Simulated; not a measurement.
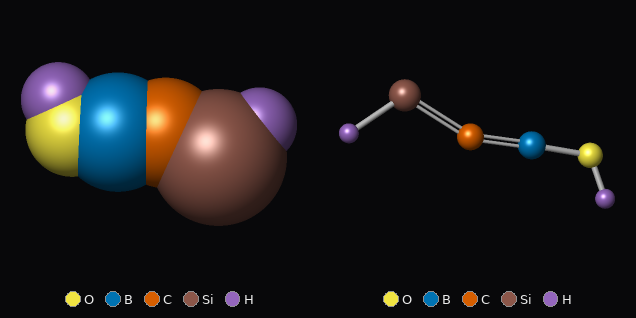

The picture comes from a calculation with the program.

The same structure drawn twice, from different directions.

Charge 0, doublet.

Identify the structure.

The molecule is CH2BOSi. Its SMILES string is `OB=C=[SiH]`. It has no ring. Among its groups: Si–H bond. It is an open-shell species. All atoms lie on one plane. Coordination: 1 O bent; 1 B linear; 1 C bent; 1 Si bent.

Run time: the PBE0-D4/def2-TZVP relaxation behind this (6 atoms in its input) took 43 s of wall time on 2 threads of AMD EPYC 7R43. The host was shared, so the time is rough. The program was a development build.
